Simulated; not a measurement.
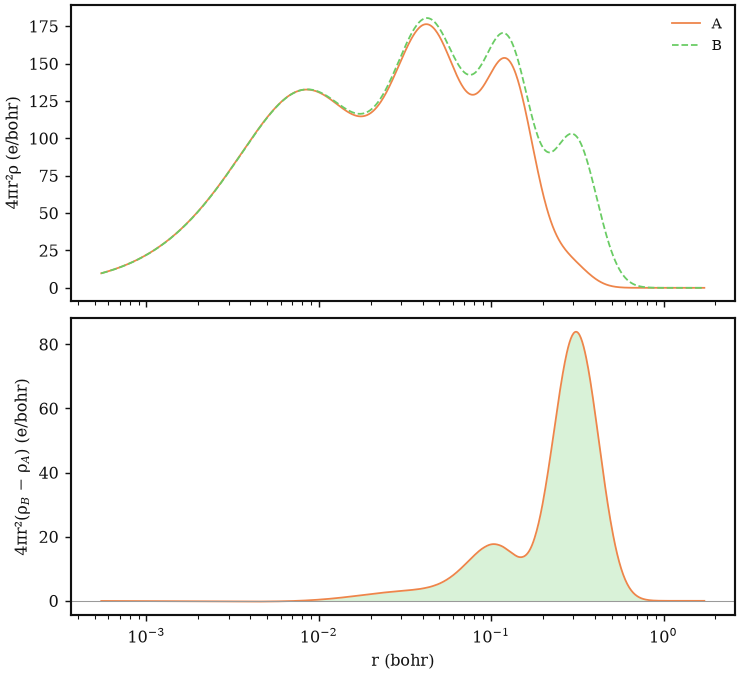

Two charge states of uranium were computed: U³⁹⁺ in [Kr] 4d10 4f7 (high spin); U⁶¹⁺ in [Ar] 3d10 4s2 4p1 (high spin). All numbers are computed, not measured: scalar-relativistic Kohn-Sham, SCAN, spin-polarised, spherical densities, finite nucleus (the in-house radial solver).

The plot shows both radial densities and the radial density of run B less that of run A; on the logarithmic r axis, areas aren't charges.

**Which run is A and which is B? Where does the charge move?**

A is U⁶¹⁺ in [Ar] 3d10 4s2 4p1 (high spin); B is U³⁹⁺ in [Kr] 4d10 4f7 (high spin). B holds 22 electrons more than A where the difference is positive (most at r = 0.31 bohr) and hardly less anywhere, a net change of +22. The energy of B less that of A is −62.48 keV.

Cost: of two timed runs behind this, the shorter took 0.27 s of wall time and the longer 1.9 s, on one thread (processor not recorded).
